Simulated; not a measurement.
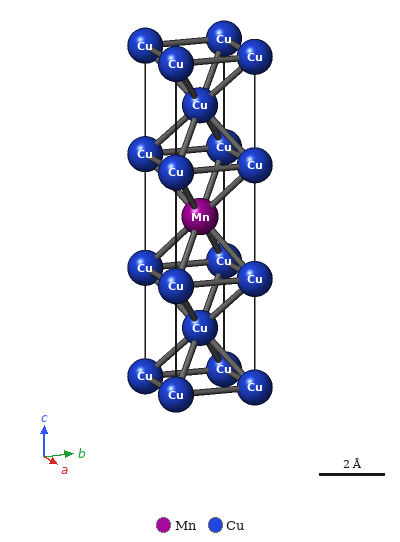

**Figure 1.** The input geometry (ball-and-stick view of the cell of the calculation, seen slightly off an axis). An atom can appear more than once, as a periodic image.

# Run report: MnCu5, geometry relaxation (part 1 of 2)

The run: geometry relaxation of MnCu5 (P4/mmm, 6 atoms in the cell). Method and program: DFT PBE, scalar-relativistic, plane waves, PAW, spin-polarised.

The structure was made by a generator, so it may or may not be a known phase. Figures and captions count atoms from 1; the log counts them from 0 in places.

## Input file
```yaml
crystal:
  lattice:
    - [2.6391251, 0.0, 0.0]
    - [0.0, 2.6391251, 0.0]
    - [0.0, 0.0, 10.6192346]
  atoms:
    - { symbol: Mn, position: [0.5, 0.5, 0.5], spin: 3.69 }
    - { symbol: Cu, position: [0.0, 0.0, 0.0] }
    - { symbol: Cu, position: [0.5, 0.5, 0.163324] }
    - { symbol: Cu, position: [0.0, 0.0, 0.328117] }
    - { symbol: Cu, position: [0.0, 0.0, 0.671883] }
    - { symbol: Cu, position: [0.5, 0.5, 0.836676] }
basis:
  ecutwfc: 420
kpoints:
  mp_grid: { grid: [14, 14, 4] }
hamiltonian:
  xc: pbe
scf:
  occupations: { method: gaussian, width: 0.2 }
output:
  forces: true
  stress: true
  eigenvalues: true
  populations: true
  write_density: true
  write_potential: true
  elf: true
  volumetric_format: npy
magnetization:
  spin_polarized: true
relax:
  adjacent_minimum: "off"
  f_tol: 0.001
  max_steps: 60
  cell: { stress_tol: 0.01 }
```

Launched with:
```bash
dft run input.yaml --threads 4 --pin off --max-ram 8192MiB --backend cpu --events-out ev --progress --plain --runs-dir out
```

## The program's output
```
Engine: dft, aarch64-unknown-linux-gnu
Pseudopotentials: kind: paw
Pseudopotential: Mn, paw, valence charge 15, recommended cutoff 420 eV (normal), Mn.paw
Pseudopotential: Cu, paw, valence charge 19, recommended cutoff 420 eV (normal), Cu.paw
Functional definition: PBE
  parameter kappa = 0.804
  parameter beta = 0.06672455060314922
  exchange = pbe_x(kappa = kappa, mu = beta*pi^2/3)
  correlation = pbe_c(beta = beta)
Crystal: 6 atoms, lattice volume = 73.963 Å³
Basis set: ecut = 420 eV, 1463 PW (Γ), exchange–correlation on 36×36×144 points (8 copies of the dense FFT grid, shifted against one another)
Bands: 69, of which v1, the nominal top of the filled ones, is band 55 counted from 1 (54 counted from 0)
Symmetry: 16 space group operations
Space group: P4/mmm (ITA 123), of the structure as read, at distance tolerance 4.2e-5 Å
Magnetic group: BNS 123.339 (UNI 999), of the structure as read, at distance tolerance 4.2e-5 Å
k-points: 108 of 784
Non-local potential: Mn, projectors of the file, l = 0: 3, l = 1: 2, l = 2: 3, l = 3: 1
Non-local potential: Cu, projectors of the file, l = 0: 3, l = 1: 2, l = 2: 3, l = 3: 1
PAW form: soft (Blöchl's): semilocal exchange-correlation on the pseudo side does not see the compensation charge
PAW one-centre angular grid: Mn, 590 points (default); XC on 64 Gauss nodes
PAW one-centre angular grid: Cu, 590 points (default); XC on 64 Gauss nodes
Initial density: superposition of atomic densities (chi_scale 0.1, normalization cell)
Starting moments: Σ|m| = 3.69 μB on 1 of 6 sites
Initial wavefunctions: pseudopotential atomic-orbital guess
Functional: x = pbe(κ = 0.804, μ = 0.2195149727645171), c = pbe(β = 0.06672455060314922)
SCF iter   1: F=—  HF=-37029.182248 eV  |F-HF|=—  |Δ(HF+E_count)|=         —  Δρ=1.57e-1 (↑1.37e-1 ↓1.57e-1)  dr2=5.66e1  dr2_m=1.97e-1  M=3.381 μB ∫|m|=3.598 μB  β_m=0.30  ethr=3.10e-3  ⟨swp⟩=4.7  Hψ=45063  notcnv=0  defer=135
Mixer restart at iter 1: flushing history
preconditioner: auto → Kerker (q_TF=auto, 2.915 Å⁻¹)  [metal: Δε(μ)=0.008 eV  Ē_g=8.779 eV  σ=0.200 eV  W_gap=0.02  n_scr=28 (ndim 8)  ℏωp=34.0 eV  f_vac=0.000  D(μ)=4.19/eV (n_scr^D=38)]
spin=Collinear: Kerker preconditioning applied to the charge; magnetization (m = ρ↑ − ρ↓) channel mixes plain (no charge-response kernel on spin).
SCF iter   2: F=—  HF=-37025.612150 eV  |F-HF|=—  |Δ(HF+E_count)|=    3.57e0  Δρ=2.40e-2 (↑1.96e-2 ↓2.40e-2)  dr2=4.24e0  dr2_m=5.42e-2  M=3.426 μB ∫|m|=3.611 μB  β_m=0.31  ethr=3.10e-3  ⟨swp⟩=3.0  Hψ=32091  notcnv=0  defer=1350
SCF iter   3: F=—  HF=-37024.894838 eV  |F-HF|=—  |Δ(HF+E_count)|=   7.17e-1  Δρ=3.39e-2 (↑2.53e-2 ↓3.39e-2)  dr2=6.44e0  dr2_m=3.71e-2  M=3.383 μB ∫|m|=3.605 μB  β_m=0.41  ethr=3.10e-3  ⟨swp⟩=2.8  Hψ=24085  notcnv=0  defer=1402
SCF iter   4: F=—  HF=-37024.194066 eV  |F-HF|=—  |Δ(HF+E_count)|=   7.01e-1  Δρ=9.32e-3 (↑7.90e-3 ↓9.32e-3)  dr2=1.48e0  dr2_m=6.12e-3  M=3.308 μB ∫|m|=3.568 μB  β_m=0.64  ethr=3.10e-3  ⟨swp⟩=2.0  Hψ=16981  notcnv=0  defer=1403
SCF iter   5: F=—  HF=-37024.267555 eV  |F-HF|=—  |Δ(HF+E_count)|=   7.35e-2  Δρ=1.08e-2 (↑1.00e-2 ↓1.08e-2)  dr2=4.40e-1  dr2_m=4.95e-3  M=3.324 μB ∫|m|=3.570 μB  β_m=0.58  ethr=1.34e-3  ⟨swp⟩=2.6  Hψ=22300  notcnv=0  defer=1367
SCF iter   6: F=—  HF=-37024.272446 eV  |F-HF|=—  |Δ(HF+E_count)|=   4.89e-3  Δρ=1.06e-2 (↑8.93e-3 ↓1.06e-2)  dr2=1.80e-1  dr2_m=4.86e-3  M=3.386 μB ∫|m|=3.617 μB  β_m=0.46  ethr=4.00e-4  ⟨swp⟩=2.0  Hψ=23020  notcnv=0  defer=1365
SCF iter   7: F=—  HF=-37024.252882 eV  |F-HF|=—  |Δ(HF+E_count)|=         —  Δρ=7.31e-3 (↑4.32e-3 ↓7.31e-3)  dr2=1.18e-2  dr2_m=2.18e-2  M=3.473 μB ∫|m|=3.708 μB  β_m=0.46  ethr=1.64e-4  ⟨swp⟩=2.0  Hψ=22514  notcnv=0  defer=1357
SCF iter   8: F=—  HF=-37024.256335 eV  |F-HF|=—  |Δ(HF+E_count)|=   3.45e-3  Δρ=4.83e-3 (↑3.51e-3 ↓4.83e-3)  dr2=9.31e-3  dr2_m=1.06e-2  M=3.493 μB ∫|m|=3.730 μB  β_m=0.73  ethr=1.07e-5  ⟨swp⟩=2.0  Hψ=20454  notcnv=0  defer=1357
SCF iter   9: F=—  HF=-37024.259600 eV  |F-HF|=—  |Δ(HF+E_count)|=   3.27e-3  Δρ=2.78e-3 (↑2.78e-3 ↓2.48e-3)  dr2=5.59e-3  dr2_m=2.62e-3  M=3.561 μB ∫|m|=3.804 μB  β_m=0.60  ethr=8.46e-6  ⟨swp⟩=2.0  Hψ=23701  notcnv=0  defer=1355
SCF iter  10: F=—  HF=-37024.258925 eV  |F-HF|=—  |Δ(HF+E_count)|=   6.76e-4  Δρ=1.41e-3 (↑1.41e-3 ↓1.34e-3)  dr2=3.60e-3  dr2_m=4.72e-4  M=3.580 μB ∫|m|=3.825 μB  β_m=0.52  ethr=5.08e-6  ⟨swp⟩=2.0  Hψ=21723  notcnv=0  defer=1355
SCF iter  11: F=—  HF=-37024.258854 eV  |F-HF|=—  |Δ(HF+E_count)|=   7.11e-5  Δρ=1.30e-3 (↑1.30e-3 ↓1.15e-3)  dr2=6.34e-4  dr2_m=8.10e-4  M=3.585 μB ∫|m|=3.834 μB  β_m=0.44  ethr=3.28e-6  ⟨swp⟩=2.0  Hψ=22288  notcnv=0  defer=1356
SCF iter  12: F=—  HF=-37024.258666 eV  |F-HF|=—  |Δ(HF+E_count)|=   1.88e-4  Δρ=3.94e-4 (↑3.40e-4 ↓3.94e-4)  dr2=1.03e-4  dr2_m=7.02e-5  M=3.581 μB ∫|m|=3.829 μB  β_m=0.65  ethr=5.76e-7  ⟨swp⟩=2.1  Hψ=21706  notcnv=0  defer=1355
SCF iter  13: F=—  HF=-37024.258677 eV  |F-HF|=—  |Δ(HF+E_count)|=   1.17e-5  Δρ=1.21e-4 (↑1.21e-4 ↓9.04e-5)  dr2=1.97e-5  dr2_m=1.62e-6  M=3.580 μB ∫|m|=3.827 μB  β_m=0.67  ethr=9.39e-8  ⟨swp⟩=2.2  Hψ=22671  notcnv=0  defer=1355
SCF iter  14: F=—  HF=-37024.258696 eV  |F-HF|=—  |Δ(HF+E_count)|=   1.87e-5  Δρ=9.81e-5 (↑7.06e-5 ↓9.81e-5)  dr2=1.50e-5  dr2_m=4.57e-7  M=3.580 μB ∫|m|=3.828 μB  β_m=0.70  ethr=1.79e-8  ⟨swp⟩=2.0  Hψ=21228  notcnv=0  defer=1355
SCF iter  15: F=—  HF=-37024.258697 eV  |F-HF|=—  |Δ(HF+E_count)|=   3.16e-7  Δρ=4.93e-5 (↑3.62e-5 ↓4.93e-5)  dr2=5.65e-6  dr2_m=1.09e-7  M=3.581 μB ∫|m|=3.829 μB  β_m=0.68  ethr=1.36e-8  ⟨swp⟩=2.0  Hψ=20865  notcnv=0  defer=1355
SCF iter  16: F=—  HF=-37024.258696 eV  |F-HF|=—  |Δ(HF+E_count)|=   4.48e-7  Δρ=2.70e-5 (↑2.70e-5 ↓2.46e-5)  dr2=5.25e-7  dr2_m=2.84e-7  M=3.580 μB ∫|m|=3.828 μB  β_m=0.58  ethr=5.14e-9  ⟨swp⟩=2.0  Hψ=20039  notcnv=0  defer=1355
SCF iter  17: F=—  HF=-37024.258696 eV  |F-HF|=—  |Δ(HF+E_count)|=   9.91e-8  Δρ=7.76e-6 (↑6.71e-6 ↓7.76e-6)  dr2=2.68e-7  dr2_m=7.16e-10  M=3.580 μB ∫|m|=3.828 μB  β_m=0.54  ethr=4.77e-10  ⟨swp⟩=2.0  Hψ=22243  notcnv=0  defer=1355
SCF iter  18: F=—  HF=-37024.258696 eV  |F-HF|=—  |Δ(HF+E_count)|=  6.18e-10  Δρ=4.03e-6 (↑2.77e-6 ↓4.03e-6)  dr2=4.16e-8  dr2_m=1.04e-9  M=3.580 μB ∫|m|=3.828 μB  β_m=0.77  ethr=2.44e-10  ⟨swp⟩=1.0  Hψ=14904  notcnv=0  defer=1355
SCF iter  19: F=-37024.258696 eV  HF=-37024.258696 eV  |F-HF|=3.96e-9  |Δ(HF+E_count)|=   1.46e-9  Δρ=1.63e-6 (↑1.63e-6 ↓1.49e-6)  dr2=4.40e-9  dr2_m=2.99e-10  M=3.580 μB ∫|m|=3.828 μB  ethr=3.78e-11  ⟨swp⟩=11.3  Hψ=100064  notcnv=0
SCF 1 converged in 19 iterations: F = -37024.258696 eV  dr2 = 4.40e-9
  greatest PAW one-centre occupation: 1.002 electrons in one spin orbital (limit 2), on the Mn atom at site 0 (counted from 0), in its partial waves of l = 1
relax step   1: F+E_penalty+E_count = -37024.25869595 eV  Δ(F+E_penalty+E_count) = +0.000e0 eV  max|allowed force component| = 1.803e-3 eV/Å  Δτ_max = 0.0000 Å  P = -0.110 GPa  Ω = 73.963 Å³  (19 SCF iters, dr2 threshold 1.00e-7 eV, accepted)
Crystal: 6 atoms, lattice volume = 73.925 Å³
Initial density: handed on by an earlier stage of this run
Starting moments: Σ|m| = 3.69 μB on 1 of 6 sites; this step starts from the density that it was given
Initial wavefunctions: those handed on with the density
iter 1 solved again at ethr=2.00e-8 eV; its pass at ethr=3.10e-3 eV (dr2=2.20e-5 eV) is discarded
SCF iter   1: F=—  HF=-37024.258792 eV  |F-HF|=—  |Δ(HF+E_count)|=         —  Δρ=1.83e-4 (↑1.83e-4 ↓1.43e-4)  dr2=2.13e-5  dr2_m=1.09e-5  M=3.578 μB ∫|m|=3.826 μB  β_m=0.65  ethr=2.00e-8  ⟨swp⟩=2.2  Hψ=56442  notcnv=0
preconditioner: auto → Kerker (q_TF=auto, 2.610 Å⁻¹)  [metal: Δε(μ)=0.006 eV  Ē_g=9.763 eV  σ=0.200 eV  W_gap=0.02  n_scr=20 (ndim 8)  ℏωp=34.0 eV  f_vac=0.000  D(μ)=3.14/eV (n_scr^D=28)]
spin=Collinear: Kerker preconditioning applied to the charge; magnetization (m = ρ↑ − ρ↓) channel mixes plain (no charge-response kernel on spin).
SCF iter   2: F=—  HF=-37024.258792 eV  |F-HF|=—  |Δ(HF+E_count)|=   6.77e-7  Δρ=1.17e-4 (↑9.44e-5 ↓1.17e-4)  dr2=1.45e-5  dr2_m=4.71e-7  M=3.578 μB ∫|m|=3.826 μB  β_m=0.39  ethr=1.94e-8  ⟨swp⟩=2.0  Hψ=25586  notcnv=0
SCF iter   3: F=—  HF=-37024.258787 eV  |F-HF|=—  |Δ(HF+E_count)|=   4.37e-6  Δρ=6.24e-5 (↑5.25e-5 ↓6.24e-5)  dr2=2.92e-6  dr2_m=1.53e-6  M=3.578 μB ∫|m|=3.825 μB  β_m=0.44  ethr=1.32e-8  ⟨swp⟩=2.0  Hψ=24007  notcnv=0
SCF iter   4: F=—  HF=-37024.258788 eV  |F-HF|=—  |Δ(HF+E_count)|=   7.08e-7  Δρ=4.29e-5 (↑3.27e-5 ↓4.29e-5)  dr2=2.71e-6  dr2_m=7.61e-7  M=3.578 μB ∫|m|=3.825 μB  β_m=0.54  ethr=2.66e-9  ⟨swp⟩=2.0  Hψ=20079  notcnv=0
SCF iter   5: F=—  HF=-37024.258789 eV  |F-HF|=—  |Δ(HF+E_count)|=   5.88e-7  Δρ=3.00e-5 (↑2.07e-5 ↓3.00e-5)  dr2=1.71e-6  dr2_m=2.92e-7  M=3.577 μB ∫|m|=3.825 μB  β_m=0.77  ethr=2.47e-9  ⟨swp⟩=2.4  Hψ=20758  notcnv=0
SCF iter   6: F=—  HF=-37024.258789 eV  |F-HF|=—  |Δ(HF+E_count)|=   3.96e-7  Δρ=3.64e-5 (↑2.75e-5 ↓3.64e-5)  dr2=4.75e-6  dr2_m=1.80e-7  M=3.577 μB ∫|m|=3.824 μB  β_m=0.79  ethr=1.56e-9  ⟨swp⟩=2.0  Hψ=20965  notcnv=0  recentre
SCF iter   7: F=—  HF=-37024.258789 eV  |F-HF|=—  |Δ(HF+E_count)|=   3.74e-7  Δρ=2.12e-5 (↑2.12e-5 ↓1.85e-5)  dr2=1.23e-6  dr2_m=1.57e-8  M=3.577 μB ∫|m|=3.824 μB  β_m=0.69  ethr=1.56e-9  ⟨swp⟩=2.0  Hψ=22266  notcnv=0
SCF iter   8: F=—  HF=-37024.258789 eV  |F-HF|=—  |Δ(HF+E_count)|=   1.09e-7  Δρ=2.15e-5 (↑2.15e-5 ↓2.15e-5)  dr2=9.12e-7  dr2_m=1.00e-9  M=3.577 μB ∫|m|=3.824 μB  β_m=0.50  ethr=1.12e-9  ⟨swp⟩=2.0  Hψ=21311  notcnv=0
SCF iter   9: F=—  HF=-37024.258789 eV  |F-HF|=—  |Δ(HF+E_count)|=   7.93e-8  Δρ=3.70e-6 (↑2.19e-6 ↓3.70e-6)  dr2=1.11e-8  dr2_m=2.72e-9  M=3.577 μB ∫|m|=3.824 μB  β_m=0.75  ethr=8.30e-10  ⟨swp⟩=2.0  Hψ=20181  notcnv=0
SCF iter  10: F=—  HF=-37024.258789 eV  |F-HF|=—  |Δ(HF+E_count)|=   1.69e-8  Δρ=3.28e-6 (↑2.12e-6 ↓3.28e-6)  dr2=1.05e-8  dr2_m=8.60e-10  M=3.577 μB ∫|m|=3.824 μB  β_m=0.87  ethr=1.01e-11  ⟨swp⟩=2.0  Hψ=24258  notcnv=0
SCF iter  11: F=—  HF=-37024.258789 eV  |F-HF|=—  |Δ(HF+E_count)|=   1.20e-8  Δρ=5.72e-6 (↑3.33e-6 ↓5.72e-6)  dr2=1.38e-7  dr2_m=1.24e-9  M=3.577 μB ∫|m|=3.824 μB  β_m=0.80  ethr=9.58e-12  ⟨swp⟩=2.1  Hψ=20962  notcnv=0
SCF iter  12: F=-37024.258789 eV  HF=-37024.258789 eV  |F-HF|=1.05e-8  |Δ(HF+E_count)|=   4.65e-9  Δρ=2.10e-6 (↑1.75e-6 ↓2.10e-6)  dr2=8.79e-9  dr2_m=4.40e-11  M=3.577 μB ∫|m|=3.824 μB  ethr=9.58e-12  ⟨swp⟩=5.1  Hψ=78851  notcnv=0
SCF 2 converged in 12 iterations: F = -37024.258789 eV  dr2 = 8.79e-9
[... from here on the iterations of each SCF are left out, up to the last one ...]
relax step   2: F+E_penalty+E_count = -37024.25878872 eV  Δ(F+E_penalty+E_count) = -9.277e-5 eV  max|allowed force component| = 1.672e-3 eV/Å  Δτ_max = 0.0002 Å  P = -0.057 GPa  Ω = 73.925 Å³  energy of the carried Pulay correction = +2.425e-5 eV  (12 SCF iters, dr2 threshold 7.56e-8 eV, accepted)
Crystal: 6 atoms, lattice volume = 73.855 Å³
preconditioner: auto → Kerker (q_TF=auto, 2.610 Å⁻¹)  [metal: Δε(μ)=0.004 eV  Ē_g=9.773 eV  σ=0.200 eV  W_gap=0.01  n_scr=20 (ndim 8)  ℏωp=34.0 eV  f_vac=0.000  D(μ)=3.17/eV (n_scr^D=28)]
spin=Collinear: Kerker preconditioning applied to the charge; magnetization (m = ρ↑ − ρ↓) channel mixes plain (no charge-response kernel on spin).
SCF 3 converged in 14 iterations: F = -37024.258978 eV  dr2 = 2.41e-8
relax step   3: F+E_penalty+E_count = -37024.25897801 eV  Δ(F+E_penalty+E_count) = -1.893e-4 eV  max|allowed force component| = 1.113e-2 eV/Å  Δτ_max = 0.0032 Å  P = +0.005 GPa  Ω = 73.855 Å³  energy of the carried Pulay correction = +7.004e-5 eV  (14 SCF iters, dr2 threshold 3.22e-8 eV, accepted)
Crystal: 6 atoms, lattice volume = 73.824 Å³
preconditioner: auto → Kerker (q_TF=auto, 2.611 Å⁻¹)  [metal: Δε(μ)=0.004 eV  Ē_g=9.779 eV  σ=0.200 eV  W_gap=0.01  n_scr=20 (ndim 8)  ℏωp=34.0 eV  f_vac=0.000  D(μ)=3.18/eV (n_scr^D=28)]
spin=Collinear: Kerker preconditioning applied to the charge; magnetization (m = ρ↑ − ρ↓) channel mixes plain (no charge-response kernel on spin).
SCF 4 converged in 14 iterations: F = -37024.259014 eV  dr2 = 3.70e-9
relax step   4: F+E_penalty+E_count = -37024.25901351 eV  Δ(F+E_penalty+E_count) = -3.550e-5 eV  max|allowed force component| = 2.047e-3 eV/Å  Δτ_max = 0.0017 Å  P = +0.060 GPa  Ω = 73.824 Å³  energy of the carried Pulay correction = +9.051e-5 eV  (14 SCF iters, dr2 threshold 7.75e-9 eV, accepted)
Crystal: 6 atoms, lattice volume = 73.858 Å³
preconditioner: auto → Kerker (q_TF=auto, 2.610 Å⁻¹)  [metal: Δε(μ)=0.003 eV  Ē_g=9.777 eV  σ=0.200 eV  W_gap=0.01  n_scr=20 (ndim 8)  ℏωp=34.0 eV  f_vac=0.000  D(μ)=3.18/eV (n_scr^D=28)]
spin=Collinear: Kerker preconditioning applied to the charge; magnetization (m = ρ↑ − ρ↓) channel mixes plain (no charge-response kernel on spin).
SCF 5 converged in 14 iterations: F = -37024.258999 eV  dr2 = 1.14e-8
relax step   5: F+E_penalty+E_count = -37024.25899943 eV  Δ(F+E_penalty+E_count) = +1.409e-5 eV  max|allowed force component| = 5.662e-5 eV/Å  Δτ_max = 0.0002 Å  P = +0.001 GPa  Ω = 73.858 Å³  energy of the carried Pulay correction = +6.812e-5 eV  (14 SCF iters, dr2 threshold 1.37e-8 eV, accepted)
Initial wavefunctions: pseudopotential atomic-orbital guess (no wavefunctions were taken with the density)
iter 1 solved again at ethr=1.23e-9 eV; its pass at ethr=3.10e-3 eV (dr2=1.36e-6 eV) is discarded
SCF iter   1: F=—  HF=-37024.258923 eV  |F-HF|=—  |Δ(HF+E_count)|=         —  Δρ=3.47e-5 (↑3.47e-5 ↓3.42e-5)  dr2=8.10e-8  dr2_m=1.06e-9  M=3.563 μB ∫|m|=3.807 μB  β_m=0.65  ethr=1.23e-9  ⟨swp⟩=4.5  Hψ=102741  notcnv=0
preconditioner: auto → Kerker (q_TF=auto, 2.610 Å⁻¹)  [metal: Δε(μ)=0.004 eV  Ē_g=9.776 eV  σ=0.200 eV  W_gap=0.01  n_scr=20 (ndim 8)  ℏωp=34.0 eV  f_vac=0.000  D(μ)=3.18/eV (n_scr^D=28)]
spin=Collinear: Kerker preconditioning applied to the charge; magnetization (m = ρ↑ − ρ↓) channel mixes plain (no charge-response kernel on spin).
SCF iter   2: F=—  HF=-37024.258932 eV  |F-HF|=—  |Δ(HF+E_count)|=   8.56e-6  Δρ=1.31e-5 (↑1.31e-5 ↓1.29e-5)  dr2=3.71e-8  dr2_m=3.08e-10  M=3.563 μB ∫|m|=3.807 μB  β_m=0.59  ethr=7.37e-11  ⟨swp⟩=2.0  Hψ=21349  notcnv=0
SCF iter   3: F=—  HF=-37024.258933 eV  |F-HF|=—  |Δ(HF+E_count)|=   1.01e-6  Δρ=6.53e-6 (↑6.46e-6 ↓6.53e-6)  dr2=2.13e-8  dr2_m=1.40e-10  M=3.563 μB ∫|m|=3.807 μB  β_m=0.49  ethr=3.37e-11  ⟨swp⟩=2.2  Hψ=23772  notcnv=0
SCF iter   4: F=—  HF=-37024.258933 eV  |F-HF|=—  |Δ(HF+E_count)|=   2.36e-7  Δρ=3.89e-7 (↑3.89e-7 ↓3.32e-7)  dr2=9.85e-11  dr2_m=1.24e-11  M=3.563 μB ∫|m|=3.807 μB  β_m=0.56  ethr=1.94e-11  ⟨swp⟩=2.0  Hψ=21024  notcnv=0
SCF iter   5: F=—  HF=-37024.258933 eV  |F-HF|=—  |Δ(HF+E_count)|=   9.66e-8  Δρ=2.22e-7 (↑1.46e-7 ↓2.22e-7)  dr2=3.66e-11  dr2_m=2.13e-12  M=3.563 μB ∫|m|=3.807 μB  β_m=0.68  ethr=1.00e-12  ⟨swp⟩=1.7  Hψ=18321  notcnv=0
SCF iter   6: F=—  HF=-37024.258933 eV  |F-HF|=—  |Δ(HF+E_count)|=  4.37e-11  Δρ=2.32e-7 (↑2.24e-7 ↓2.32e-7)  dr2=1.07e-10  dr2_m=6.95e-13  M=3.563 μB ∫|m|=3.807 μB  β_m=0.66  ethr=1.00e-12  ⟨swp⟩=1.0  Hψ=14904  notcnv=0
SCF iter   7: F=—  HF=-37024.258933 eV  |F-HF|=—  |Δ(HF+E_count)|=    0.00e0  Δρ=1.98e-7 (↑1.34e-7 ↓1.98e-7)  dr2=4.87e-11  dr2_m=1.40e-12  M=3.563 μB ∫|m|=3.807 μB  β_m=0.63  ethr=1.00e-12  ⟨swp⟩=1.0  Hψ=14904  notcnv=0
SCF iter   8: F=—  HF=-37024.258933 eV  |F-HF|=—  |Δ(HF+E_count)|=  2.91e-11  Δρ=7.99e-8 (↑4.61e-8 ↓7.99e-8)  dr2=9.25e-12  dr2_m=1.47e-12  M=3.563 μB ∫|m|=3.807 μB  β_m=0.82  ethr=1.00e-12  ⟨swp⟩=1.0  Hψ=14904  notcnv=0
SCF iter   9: F=—  HF=-37024.258933 eV  |F-HF|=—  |Δ(HF+E_count)|=  1.46e-11  Δρ=1.15e-7 (↑1.09e-7 ↓1.15e-7)  dr2=2.79e-11  dr2_m=5.83e-13  M=3.563 μB ∫|m|=3.807 μB  β_m=0.59  ethr=1.00e-12  ⟨swp⟩=1.0  Hψ=14904  notcnv=0  recentre
SCF iter  10: F=—  HF=-37024.258933 eV  |F-HF|=—  |Δ(HF+E_count)|=  7.28e-12  Δρ=6.08e-8 (↑5.03e-8 ↓6.08e-8)  dr2=1.16e-11  dr2_m=1.54e-13  M=3.563 μB ∫|m|=3.807 μB  β_m=0.52  ethr=1.00e-12  ⟨swp⟩=1.0  Hψ=14904  notcnv=0
SCF iter  11: F=—  HF=-37024.258933 eV  |F-HF|=—  |Δ(HF+E_count)|=  1.46e-11  Δρ=2.30e-8 (↑2.18e-8 ↓2.30e-8)  dr2=2.83e-12  dr2_m=3.59e-15  M=3.563 μB ∫|m|=3.807 μB  β_m=0.56  ethr=1.00e-12  ⟨swp⟩=1.0  Hψ=14904  notcnv=0
SCF iter  12: F=-37024.258933 eV  HF=-37024.258933 eV  |F-HF|=0.00e0  |Δ(HF+E_count)|=  7.28e-12  Δρ=2.29e-8 (↑1.22e-8 ↓2.29e-8)  dr2=5.57e-13  dr2_m=4.68e-14  M=3.563 μB ∫|m|=3.807 μB  ethr=1.00e-12  ⟨swp⟩=3.1  Hψ=51596  notcnv=0
SCF 6 converged in 12 iterations: F = -37024.258933 eV  dr2 = 5.57e-13
relax step   6: F+E_penalty+E_count = -37024.25893305 eV  Δ(F+E_penalty+E_count) = +6.637e-5 eV  max|allowed force component| = 5.005e-5 eV/Å  Δτ_max = 0.0000 Å  P = +0.002 GPa  Ω = 73.858 Å³  stress off target by 2.37e-3 GPa  SCF on the basis re-selected at this cell (its energy is not comparable with the rows above)  (12 SCF iters)
```

Run time: the PBE cell relaxation behind this (6 atoms in its input) took 2.6 min of wall time on 4 threads of Arm Neoverse V2, with a peak memory of 1 GiB. The host was shared, so the time is rough. The program was a development build.
